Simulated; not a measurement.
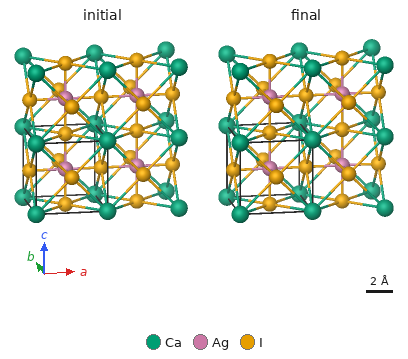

The structure of crystalline CaAgI3 (built on the KZnF3-221 type type) before (left) and after (right) a relaxation, at one scale.

The picture is a ball-and-stick view of the cell of the calculation, repeated 2 × 1 × 2 with one cell outlined, seen slightly off an axis.

Level of theory: DFT, r2SCAN+rVV10, plane waves, PAW. Settings: plane-wave cutoff 500 eV; k-point mesh 4 × 4 × 4; occupations fermi dirac; smearing width 0.03 eV; no spin polarisation; cell and atoms relaxed; force threshold 0.01 eV/Å; at most 120 steps.

> Describe what moved and what it gained.

Over 2 accepted moves (3 points after the start) the energy falls by 5.9 meV per atom. All forces vanish by symmetry, so only the cell relaxes. Pressure: 1.32 GPa at the start and 0.02 GPa at the end. The SCF was repeated once at an unchanged geometry on a basis and grid sized afresh for the cell, which shifted the energy by 0.3 meV per atom at most. The atoms keep their places relative to the cell (all moves are under 0.005 Å). Cell: a = b = c 5.632 → 5.709 Å (+1.4 %). Volume +4.1 %. Some distances before and after: Ca–I 3.983 → 4.037 Å, Ag–I 2.816 → 2.854 Å. The space group stays Pm-3m (No. 221).

Cost: the r2SCAN+rVV10 relaxation behind this (5 atoms in its input) took 44 s of wall time on 2 threads of AMD EPYC 7R13 (Zen 3), with a peak memory of 1.1 GiB. The command was `dft run input.yaml --threads 2 --pin off --max-ram 29491MiB --backend cpu --events-out ev --progress --plain --runs-dir out`. The host was shared, and the program was a development build.
